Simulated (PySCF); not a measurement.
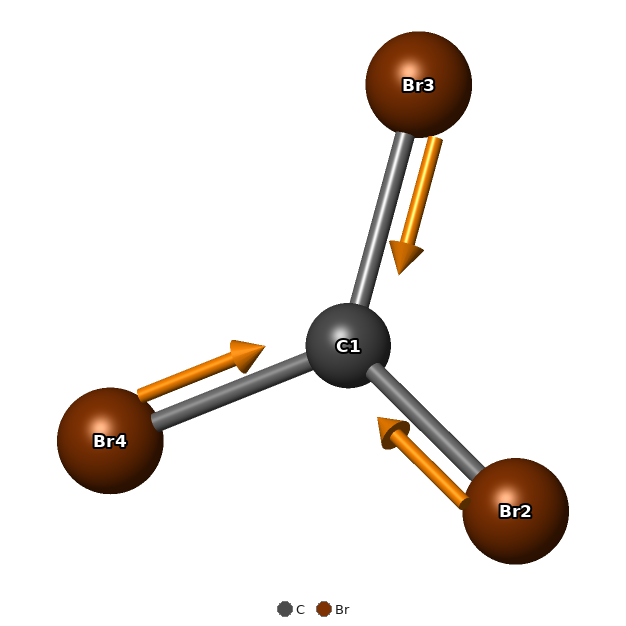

The arrows show one normal mode. The species has charge +1 and is a spin singlet. Harmonic vibrations computed with RKS-based PBE0, C def2-SVP, Br def2-SVP; non-relativistic; density fitting (PySCF 2.14.0) at a stationary point of the same level.

**Describe the motion.**

Mostly in-phase stretching of 3 C–Br bonds.

**At what wavenumber does it lie?**

334 cm⁻¹, symmetry a1' in D3h, infrared intensity 0.0 km/mol; it is mode 3 of 6 counted from the lowest.

Cost: the PySCF run behind this (4 atoms in its input) took 65 s on 2 threads of Arm Neoverse N1. The host was shared, so the time is rough.
